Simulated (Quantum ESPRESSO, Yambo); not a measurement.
Related calculations, starting from WS2 (2H monolayer).

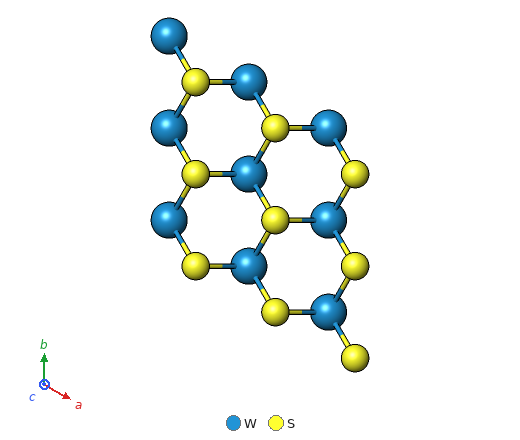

The structure (tungsten blue, sulfur yellow). 3×3×1 cells are drawn.

The cell holds 3 atoms: 1 W and 2 S. Cell: a = 3.187 Å, b = 3.187 Å, c = 16.000 Å, α = 90.0°, β = 90.0°, γ = 120.0°. Vacuum lies along c.

```xyz
3
Lattice="3.1869 0.0000 0.0000 -1.5935 2.7600 0.0000 0.0000 0.0000 16.0000" Properties=species:S:1:pos:R:3
W     0.0000    1.8400    8.0000
S     1.5935    0.9200    9.5714
S     1.5935    0.9200    6.4286
```

The structure was relaxed with PBE. The runs that relaxed it are not among those shown. Spin-orbit coupling is left out unless a run names it.

Binding of the lowest exciton below the direct gap on several meshes. Program: Yambo 5.3.0.

```
    run  100 / in-plane k points  binding (eV)
15×15×1                   0.4444         0.571
12×12×1                   0.6944         0.633
  6×6×1                    2.778         0.811
```

Question: Fit the values against 100 / in-plane k points by a straight line and predict the withheld run, 9×9×1 (100 / in-plane k points = 1.235). How good is the prediction?

Least squares: the means are x = 1.306 and y = 0.672 eV; Σ(x − x̄)(y − ȳ) = 0.3151 and Σ(x − x̄)² = 3.282, so the slope is 0.09599.

binding: 0.546 +0.0960 x eV, with an r.m.s. residual of 0.016 eV. It predicts 0.665 eV; the run gave 0.720 eV, a miss of +0.055 eV, 23 % of the range of the series. The form is too simple for this series.

With all rows in place the slope between neighbours lies between +0.05854 and +0.2488, so the series is no line and its intercept is not to be trusted; the two rows nearest to it give 0.460 eV.

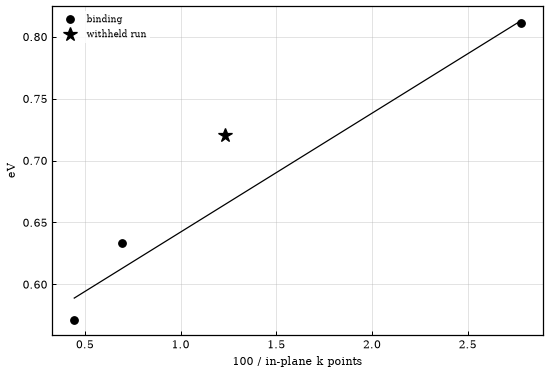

The fit and the withheld run.

Limits: not at the basis limit; no spin-orbit coupling.

Wall times in the study that this comes from, which may hold more runs than are used here (PBE, WS2, 3 atoms, cutoff 62 Ry), on shared hosts:

| program | run | k-mesh | bands | hardware | wall time |
| --- | --- | --- | --- | --- | --- |
| Quantum ESPRESSO's pw.x | SCF | 12×12×1 | – | 8 MPI ranks of Arm Neoverse V2 | 10 s |
| Quantum ESPRESSO's pw.x | states at fixed density | 9×9×1 | 29 | 8 MPI ranks of Arm Neoverse V2 | 2.9 s |
| Quantum ESPRESSO's pw.x | states at fixed density | 12×12×1 | 29 | 8 MPI ranks of Arm Neoverse V2 | 4.7 s |
| Quantum ESPRESSO's pw.x | states at fixed density | 15×15×1 | 29 | 8 MPI ranks of Arm Neoverse V2 | 6.2 s |

Each time is that of one step. Some steps read the files of earlier runs, which need not all be listed here.

[Paths, hosts, dates, memory and timing lines, banners, echoed tables and standing remarks are left out of the program output.]

[Logs are printed without paths, hosts, clocks, repeated set-up lines and the standing remarks that a program may print on its own settings, such as how far it seeks lower states.]

[Runs of the session that timed out or met a known fault of the program may be left out.]

[Hosts, paths, dates, database ids (printed as entryN), source tags and the programs' standing remarks are cut or masked in the printed files.]

[This study's Quantum ESPRESSO runs used version 7.5.]
